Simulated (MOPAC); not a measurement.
# C7H9N (3,4-Dimethylpyridine): PM6-DH+

Aim: the vertical ionisation energy of C7H9N (3,4-Dimethylpyridine) at PM6-DH+, from 2 runs. 

The calculation is run with MOPAC 23.2.5.

3 further runs of the same task are left out: 3 set aside as unsound or not needed.

## 1. Starting point

The species is C7H9N (17 atoms), meant as a singlet with charge 0. SMILES: `Cc1ccncc1C`. The shape was relaxed beforehand at PM6-DH+.

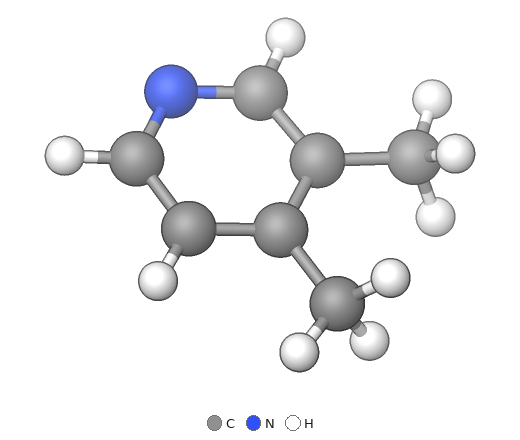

The structure, seen from a chosen angle (carbon grey, nitrogen blue, hydrogen white).

## 2. Vibrational wavenumbers at PM6-DH+

mol.mop reads:

```
PM6-DH+ FORCE SINGLET THERMO(298,398,100) THREADS=1 AUX(PRECISION=6)

Cc1ccncc1C
C      0.804762 +1    -1.777865 +1     0.136209 +1
C      0.549921 +1    -0.331039 +1    -0.125679 +1
C      1.547158 +1     0.468640 +1    -0.701130 +1
C      1.288171 +1     1.826722 +1    -0.939261 +1
N      0.101835 +1     2.411152 +1    -0.634815 +1
C     -0.861773 +1     1.633777 +1    -0.077435 +1
C     -0.690400 +1     0.262863 +1     0.197136 +1
C     -1.800327 +1    -0.520911 +1     0.811291 +1
H      0.712602 +1    -2.011450 +1     1.207425 +1
H      1.807680 +1    -2.096333 +1    -0.177521 +1
H      0.082935 +1    -2.413752 +1    -0.397689 +1
H      2.513522 +1     0.045358 +1    -0.962148 +1
H      2.045661 +1     2.478948 +1    -1.387522 +1
H     -1.805379 +1     2.141396 +1     0.154176 +1
H     -2.691205 +1     0.091029 +1     1.006621 +1
H     -2.115701 +1    -1.347344 +1     0.157556 +1
H     -1.496042 +1    -0.960457 +1     1.772509 +1
```

Launch:

```console
mopac mol.mop
```

mol.out (excerpt; [...] marks lines left out):

```text
MOPAC v23.2.5
PM6-DH+ CALCULATION RESULTS
[...]
           Empirical Formula: C7 H9 N  =    17 atoms
      MOLECULAR POINT GROUP   :   Cs
[...]
 DIPOLE           X         Y         Z       TOTAL
 POINT-CHG.    -2.367    -0.597    -0.001     2.442
 HYBRID        -1.062    -0.064    -0.000     1.064
 SUM           -3.430    -0.661    -0.001     3.493
          GRADIENT NORM =   0.02891
[...]
          ZERO POINT ENERGY      83.323 KCAL/MOL
[...]
 FREQUENCY           123.42         C  8 -- H 15         +26.3% (392.2%)      0.0%
[...]
 FREQUENCY           144.07         C  8 -- H 16         +15.7% (297.1%)     46.0%
[...]
 FREQUENCY          2737.16         C  4 -- H 13         +74.8% ( 87.4%)    100.0%
[...]
 FREQUENCY          2764.54         C  3 -- H 12         +92.4% ( 97.0%)    100.0%
[...]
 FREQUENCY          2782.08         C  8 -- H 15         +27.3% ( 50.4%)     96.3%
[...]
 FREQUENCY          2783.99         C  1 -- H 10         +27.1% ( 50.2%)     96.3%
[...]
   TEMP. (K)   PARTITION FUNCTION   H.O.F.    ENTHALPY  HEAT CAPACITY ENTROPY
                                   KCAL/MOL   CAL/MOLE    CAL/K/MOL  CAL/K/MOL
 298.00  VIB.     0.2963D+02                  3021.8662    22.9990    16.8749
         ROT.     0.2872D+06                   888.2803     2.9808    27.9560
         INT.     0.8511D+07                  3910.1465    25.9798    44.8309
         TRA.     0.1072D+28                  1480.4672     4.9680    39.9218
         TOT.                       13.413    5390.6137    30.9478    84.7527
 298.00  VIB.     0.2963D+02                  3021.8662    22.9990    16.8749
         ROT.     0.2872D+06                   888.2803     2.9808    27.9560
[...]
           FORCE CONSTANT IN CARTESIAN COORDINATES (Millidynes/A)
    ATOM   CHEMICAL       X               Y               Z
   NUMBER   SYMBOL  FORCE CONSTANT  FORCE CONSTANT  FORCE CONSTANT
      1       C        7.645958        6.485380        5.996673
      2       C       10.949002       10.254972        2.615844
      3       C       10.071359        9.702204        2.155179
      4       C        9.664759        9.703906        2.353654
      5       N        7.200451       10.214989        1.229622
      6       C        9.480452        9.744282        2.329037
      7       C       10.242299       10.725111        2.467535
      8       C        6.624810        7.481410        5.993609
      9       H        1.206904        1.311773        2.813270
     10       H        1.310484        3.566650        0.514342
[...]
 * JOB ENDED NORMALLY *
[...]
```

It took 0.64 s on 1 thread of Arm Neoverse N1, shared host.

## 3. The doublet cation: the energy at PM6-DH+

input.mop reads:

```
PM6-DH+ UHF 1SCF DISP CHARGE=1 DOUBLET AUX(PRECISION=9) THREADS=1


C      0.804762 1    -1.777865 1     0.136209 1
C      0.549921 1    -0.331039 1    -0.125679 1
C      1.547158 1     0.468640 1    -0.701130 1
C      1.288171 1     1.826722 1    -0.939261 1
N      0.101835 1     2.411152 1    -0.634815 1
C     -0.861773 1     1.633777 1    -0.077435 1
C     -0.690400 1     0.262863 1     0.197136 1
C     -1.800327 1    -0.520911 1     0.811291 1
H      0.712602 1    -2.011450 1     1.207425 1
H      1.807680 1    -2.096333 1    -0.177521 1
H      0.082935 1    -2.413752 1    -0.397689 1
H      2.513522 1     0.045358 1    -0.962148 1
H      2.045661 1     2.478948 1    -1.387522 1
H     -1.805379 1     2.141396 1     0.154176 1
H     -2.691205 1     0.091029 1     1.006621 1
H     -2.115701 1    -1.347344 1     0.157556 1
H     -1.496042 1    -0.960457 1     1.772509 1
```

Launch:

```console
mopac input.mop
```

input.out (excerpt; [...] marks lines left out):

```text
MOPAC v23.2.5
PM6-DH+ CALCULATION RESULTS
[...]
           Empirical Formula: C7 H9 N  =    17 atoms
      MOLECULAR POINT GROUP   :   Cs
[...]
     SCF FIELD WAS ACHIEVED
[...]
                              SUM =        224.72879 KCAL/MOL = FINAL HEAT OF FORMATION
          TOTAL ENERGY            =      -1149.88327 EV
          ELECTRONIC ENERGY       =      -5526.92772 EV
          CORE-CORE REPULSION     =       4377.04445 EV
          COSMO AREA              =        151.24 SQUARE ANGSTROMS
          COSMO VOLUME            =        146.97 CUBIC ANGSTROMS
          IONIZATION POTENTIAL    =         15.476894 EV
          ALPHA SOMO LUMO (EV)    =        -15.477 -6.305
          BETA  SOMO LUMO (EV)    =        -15.527 -8.705
          NO. OF ALPHA ELECTRONS  =         21
          NO. OF BETA  ELECTRONS  =         20
          MOLECULAR WEIGHT        =        107.1548         POINT GROUP:  Cs
[...]
              NET ATOMIC CHARGES AND DIPOLE CONTRIBUTIONS
  ATOM NO.   TYPE          CHARGE      No. of ELECS.   s-Pop       p-Pop
    1          C          -0.510855        4.5109     1.08622     3.42463
    2          C           0.161179        3.8388     1.11036     2.72846
    3          C          -0.282678        4.2827     1.13399     3.14868
    4          C           0.218467        3.7815     1.14627     2.63527
    5          N          -0.250895        5.2509     1.71622     3.53467
    6          C           0.069485        3.9305     1.15067     2.77984
    7          C           0.157643        3.8424     1.14059     2.70177
    8          C          -0.513888        4.5139     1.08997     3.42392
    9          H           0.207278        0.7927     0.79272
   10          H           0.206764        0.7932     0.79324
   11          H           0.206862        0.7931     0.79314
   12          H           0.225419        0.7746     0.77458
[...]
 DIPOLE           X         Y         Z       TOTAL
 POINT-CHG.    -0.478    -1.690     0.599     1.856
 HYBRID         0.097    -0.799     0.161     0.821
 SUM           -0.381    -2.489     0.760     2.630
[...]
                    (S**2)  =    0.789614
[...]
 * JOB ENDED NORMALLY *
[...]
```

Wall time 0.06 s (1 thread of Arm Neoverse N1, shared host).

## 4. Summary of results

At PM6-DH+:

```
                                          quantity           value
                 run 2, PM6-DH+: heat of formation   13.4 kcal/mol
        run 2, PM6-DH+: lowest harmonic wavenumber        123 cm⁻¹
       run 2, PM6-DH+: highest harmonic wavenumber       2784 cm⁻¹
                 run 2, PM6-DH+: zero-point energy    348.6 kJ/mol
                      doublet cation: total energy    -42.25743 Eh
        doublet cation: HOMO energy (over α and β)       -15.48 eV
        doublet cation: LUMO energy (over α and β)        -8.71 eV
                 doublet cation: dispersion energy    -6.22 kJ/mol
                 doublet cation: heat of formation  224.7 kcal/mol
                              doublet cation: ⟨S²⟩           0.790
vertical ionisation energy (to the doublet cation)        9.164 eV
```

What this shows: Removing an electron at fixed nuclei costs 9.16 eV (884 kJ/mol). All 45 modes (run 2, PM6-DH+) are real, so the shape is a minimum at this level.
